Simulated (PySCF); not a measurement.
**C3H6F4Si: density, localisation and related maps**

Input

```
{"job": {"kind": "uv", "xc": "B3LYP", "basis": "def2-SVPD", "nstates": 8, "ntriplets": 3}, "charge": 0, "multiplicity": 1}
C     -2.207087     0.172338    -0.142584
C     -0.751520     0.641126    -0.199922
Si     0.468294    -0.706535     0.315377
F      0.405171    -1.931880    -0.724036
C      2.280051    -0.023872     0.102311
F      2.575224     0.925940     1.017040
F      2.500512     0.543523    -1.099778
F      3.216859    -0.977969     0.248355
H     -2.874508     0.965764    -0.469939
H     -2.357454    -0.689564    -0.786644
H     -2.482138    -0.109081     0.870068
H     -0.637592     1.524820     0.431254
H     -0.524991     0.960918    -1.222556
H      0.388501    -1.296000     1.638888
```

Run with:

```sh
OMP_NUM_THREADS=1 python probes_run.py task.json out
```

Geometry: GFN2-xTB.

Level of theory: PySCF 2.14.0, B3LYP/def2-SVPD, SCF density, gas phase.

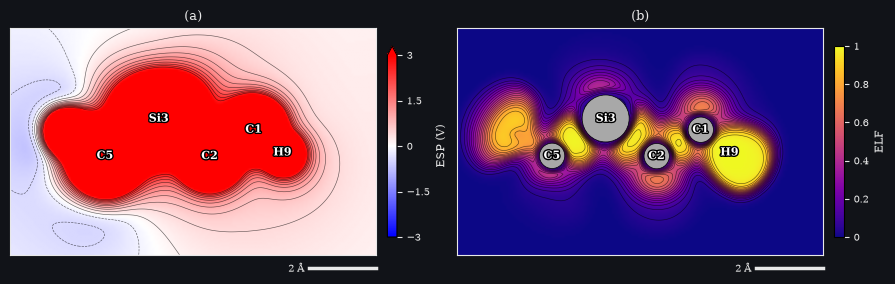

Figure 1. (a) electrostatic potential; (b) ELF on the plane of atoms C2, C1 and H9. Grey discs cover the atomic cores in the ELF map.

> Interpret the plot.

Atoms in the plane: C, Si and H.
C–C (1.53 Å): the ELF peaks at about 0.95 between the atoms, as expected for a covalent bond.
C–Si (1.89 Å): the ELF peaks at about 0.95 between the atoms (a shared electron pair).
C–H (1.09 Å): the ELF climbs to about 1 towards the hydrogen, as it does in any bond to H (an ordinary covalent bond to hydrogen).
C–Si (1.95 Å): the ELF peaks at about 1 between the atoms, as expected for localised, covalent bonding.
The ELF also peaks beside F8, away from the bonds: lone-pair regions.
In this plane, outside the dense part of the molecule, the potential is most negative (−0.7 V) near F8, which lies off the plane.

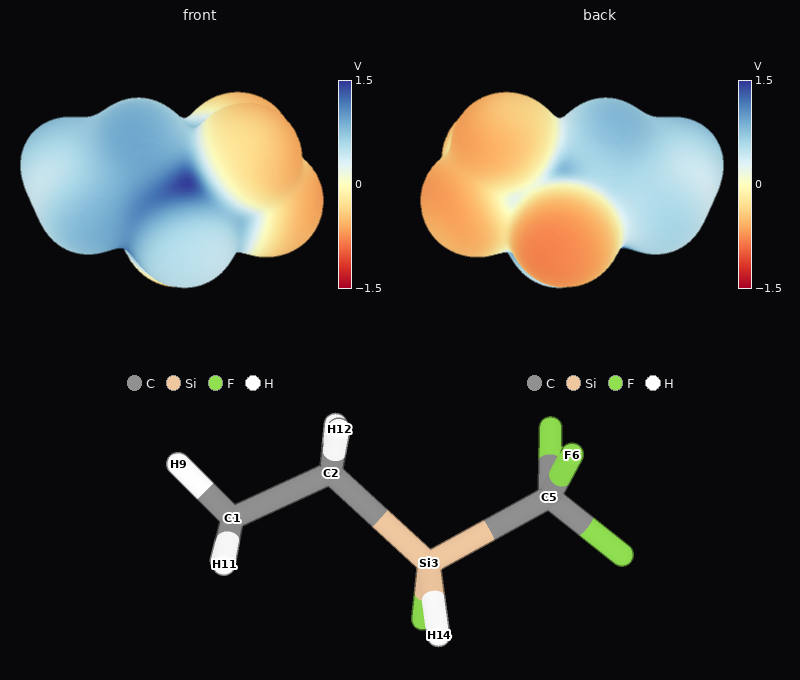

Figure 2. The electrostatic potential painted on the density surface at 0.001 e/bohr³, seen from the front and from behind; the colour scale runs from red (negative) to blue (positive). The bare structure is drawn below in the same view.

> Describe the electrostatic potential map.

The most negative region (about −0.8 V) lies over F4, the most positive (about +1.4 V) over Si3.

> What dipole moment does the calculation give?

Its dipole moment is 3.42 D.

The TDDFT B3LYP/def2-SVPD run behind this (14 atoms in its input) took 92 s on one thread of Arm Neoverse N1, with a peak memory of 0.9 GiB. The host was shared with other jobs, which can slow a run.
